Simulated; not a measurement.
# CH3Cl + HO: molecular dynamics, part 2 of 2

The plan is to follow the two partners and see whether they stay together, part or react. The start is relaxed first. Runs: 150 steps of 0.25 fs under a Nosé-Hoover thermostat at 1000 K; 150 steps of 0.25 fs at constant energy, with velocities drawn for 1500 K. SMILES of the start: [OH-].CCl.

UKS PBE-D4/def2-SVP. Earlier steps stand in the parts before.

### Step 9. Frames and traces

One step in 6; energies are changes from step 0:

| time (fs) | T (K) | potential energy change (meV/atom) | total energy change (meV/atom) | closest contact of the partners (Å) |
| --- | --- | --- | --- | --- |
| 0.0 | 1500 | 0.0 | 0.00 | 2.22 |
| 1.5 | 1162 | 31.4 | 0.17 | 2.22 |
| 3.0 | 805 | 64.4 | 0.25 | 2.22 |
| 4.5 | 925 | 53.2 | 0.18 | 2.22 |
| 6.0 | 1108 | 36.3 | 0.03 | 2.22 |
| 7.5 | 793 | 65.6 | 0.26 | 2.22 |
| 9.0 | 863 | 58.9 | 0.13 | 2.22 |
| 10.5 | 953 | 50.6 | 0.11 | 2.22 |
| 12.0 | 795 | 65.3 | 0.18 | 2.22 |
| 13.5 | 727 | 71.5 | 0.21 | 2.22 |
| 15.0 | 845 | 60.6 | 0.12 | 2.22 |
| 16.5 | 749 | 69.5 | 0.16 | 2.22 |
| 18.0 | 772 | 67.4 | 0.20 | 2.22 |
| 19.5 | 964 | 49.5 | 0.05 | 2.21 |
| 21.0 | 704 | 73.7 | 0.23 | 2.21 |
| 22.5 | 718 | 72.4 | 0.21 | 2.21 |
| 24.0 | 989 | 47.3 | 0.12 | 2.21 |
| 25.5 | 994 | 46.8 | 0.06 | 2.21 |
| 27.0 | 644 | 79.3 | 0.31 | 2.21 |
| 28.5 | 899 | 55.5 | 0.07 | 2.20 |
| 30.0 | 888 | 56.6 | 0.10 | 2.20 |
| 31.5 | 555 | 87.5 | 0.24 | 2.20 |
| 33.0 | 652 | 78.5 | 0.22 | 2.20 |
| 34.5 | 1031 | 43.3 | 0.03 | 2.20 |
| 36.0 | 855 | 59.7 | 0.17 | 2.20 |
| 37.5 | 796 | 65.1 | 0.18 | 2.20 |

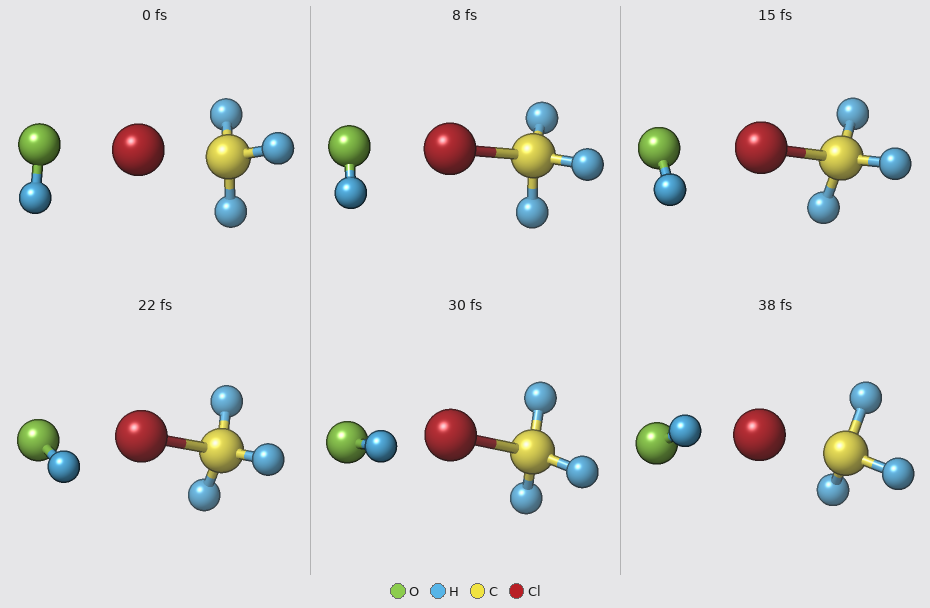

Six frames of the run, seen from a chosen angle. Sticks join atoms within a bonding distance in each frame.

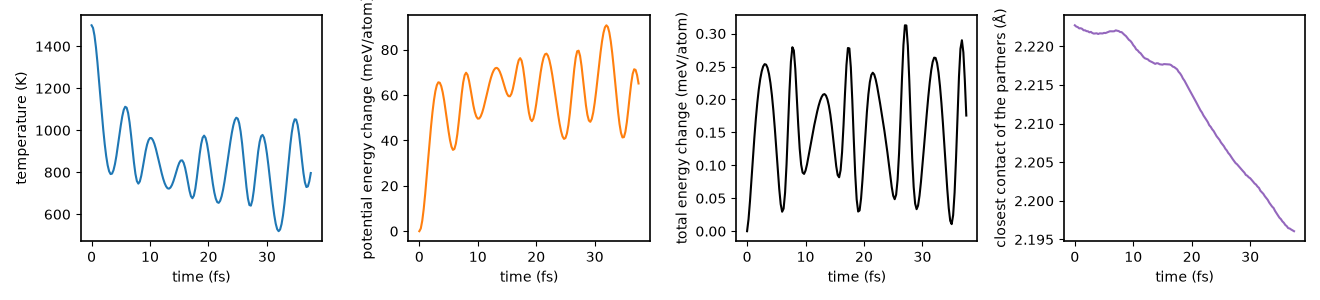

Traces against time; each panel has its own scale.

### Step 10. Positions and forces

Positions (Å) and forces (eV/Å):

```xyz
7
time_fs=4.8 T=975 dE=0.3402
O     0.381    0.270   -2.855   -1.926   -0.903   -0.503
H    -0.541   -0.180   -3.050    1.945    0.943    0.498
C     0.006   -0.014    1.277   -0.656    0.138    2.160
Cl    0.190    0.165   -0.644    0.158    0.098   -0.385
H    -0.678    0.764    1.809    1.164   -0.029   -0.656
H     0.996   -0.140    1.911   -1.426    0.149   -0.940
H    -0.698   -0.870    1.479    0.742   -0.397   -0.173
7
time_fs=9.5 T=932 dE=0.3675
O     0.373    0.233   -2.842    0.624    0.170   -0.138
H    -0.556    0.080   -3.083   -0.549   -0.097    0.063
C     0.014   -0.017    1.235   -2.622   -0.972   -0.245
Cl    0.193    0.179   -0.629    0.335    0.264   -1.008
H    -0.677    0.643    1.754   -0.466    1.376    0.165
H     0.834   -0.112    1.882    2.347   -0.234    1.123
H    -0.599   -0.938    1.341    0.333   -0.507    0.039
7
time_fs=14.0 T=758 dE=0.4812
O     0.371    0.203   -2.831   -2.557    0.248   -1.024
H    -0.660    0.261   -3.096    2.624   -0.148    0.821
C    -0.010   -0.033    1.205    0.597   -0.718    2.554
Cl    0.198    0.194   -0.620    0.422    0.317   -1.320
H    -0.704    0.725    1.698    0.242   -0.592   -0.284
H     0.938   -0.105    1.938   -1.174    0.296   -1.309
H    -0.436   -1.077    1.222   -0.154    0.598    0.562
7
time_fs=18.8 T=935 dE=0.3656
O     0.355    0.172   -2.828    1.972   -0.473   -0.042
H    -0.519    0.479   -3.008   -1.865    0.654   -0.245
C    -0.029   -0.062    1.210    0.174    0.000    0.665
Cl    0.205    0.212   -0.618    0.271    0.032   -1.506
H    -0.713    0.727    1.605   -0.271   -0.672    0.269
H     0.900   -0.047    1.798    0.582    0.339    0.264
H    -0.306   -1.131    1.206   -0.864    0.121    0.595
7
time_fs=23.5 T=899 dE=0.3892
O     0.352    0.142   -2.829   -2.388    1.905   -0.744
H    -0.553    0.710   -2.943    2.507   -1.585    0.271
C    -0.044   -0.094    1.229    1.108    0.217    0.245
Cl    0.214    0.230   -0.625   -0.131   -0.545   -1.062
H    -0.792    0.618    1.573   -0.494    0.191    0.633
H     0.958    0.085    1.691   -0.398   -0.098    0.367
H    -0.334   -1.154    1.315   -0.204   -0.085    0.290
7
time_fs=28.0 T=775 dE=0.4698
O     0.333    0.126   -2.837    2.534   -1.954   -0.252
H    -0.308    0.787   -2.842   -2.424    2.430   -0.208
C    -0.047   -0.120    1.251   -0.239    1.254    1.344
Cl    0.222    0.244   -0.638   -0.342   -1.097   -0.606
H    -0.929    0.527    1.648    1.251   -0.416   -0.169
H     0.984    0.189    1.686   -1.537   -0.678    0.162
H    -0.399   -1.177    1.470    0.758    0.463   -0.271
7
time_fs=32.8 T=596 dE=0.5862
O     0.326    0.107   -2.849   -1.560    3.299   -0.050
H    -0.250    1.020   -2.790    1.657   -2.701   -0.534
C    -0.057   -0.130    1.291   -0.984   -0.033   -0.659
Cl    0.228    0.252   -0.655   -0.419   -1.346    0.146
H    -0.894    0.394    1.717   -0.992    1.233    0.303
H     0.822    0.206    1.758    1.824    0.425    1.237
H    -0.333   -1.150    1.584    0.474   -0.876   -0.443
7
time_fs=37.5 T=796 dE=0.4559
O     0.309    0.113   -2.862    1.424   -2.933   -0.077
H     0.000    0.975   -2.829   -1.303    3.508   -0.201
C    -0.077   -0.133    1.332    1.173    1.186    2.157
Cl    0.232    0.252   -0.672   -0.423   -1.277    0.376
H    -0.959    0.434    1.808    0.531   -0.574   -0.611
H     0.849    0.242    1.990   -1.300   -0.564   -1.069
H    -0.164   -1.237    1.599   -0.101    0.654   -0.576
```

On run 2: The temperature starts at 1500 K and averages 821 K in the second half, where it ranges from 519 to 1060 K; a mean near half the start is what vibrations about a minimum give, since they share energy equally between motion and strain. The total energy strays from its start by at most 0.31 meV/atom, 0.4 % of the mean kinetic energy, so a step of 0.25 fs is short enough over this time. The bonding pattern survives the run. The partners' closest contact goes from 2.22 to 2.20 Å: they stay in touch over this short run.

### Step 11. Summary of results

The summary covers parts 1 to 2.

| quantity | value |
| --- | --- |
| relaxation of the start | 4 moves, 0.117 eV lower |
| run 1: length | 150 steps of 0.25 fs |
| run 1: temperature, first and last step | 1000 and 668 K |
| run 1: temperature, second half | mean 603 K, from 300 to 832 K |
| run 1: potential energy, second half | +44 meV/atom from this run's first step |
| run 1: largest change of the conserved energy | 0.30 meV/atom |
| run 1: bonds formed or broken | 0 |
| run 2: length | 150 steps of 0.25 fs |
| run 2: temperature, first and last step | 1500 and 796 K |
| run 2: temperature, second half | mean 821 K, from 519 to 1060 K |
| run 2: potential energy, second half | +63 meV/atom from this run's first step |
| run 2: largest change of the total energy | 0.31 meV/atom |
| run 2: bonds formed or broken | 0 |

**Reading.** Mean temperatures of the second halves: 603 K, 821 K. No bond formed or broke in any run. In the last run: the partners' closest contact goes from 2.22 to 2.20 Å: they stay in touch over this short run. A run of 38 fs with 7 atoms shows the motion but fixes no equilibrium value. The nuclei move classically, without zero-point motion, which matters most for hydrogen.

Wall-clock times with 7 atoms in the input: PBE-D4/def2-SVP relaxation, 15 s; PBE-D4/def2-SVP dynamics (2 runs), 5.9 to 6 min each. They ran on one thread of Arm Neoverse V1. Launch command: `dft run input.yaml --threads 1 --pin off --max-ram 2048MiB --backend cpu --events-out ev --progress --plain --runs-dir out`. The times give a sense of scale, and aren't a controlled comparison. The hosts were shared, and the program was a development build.
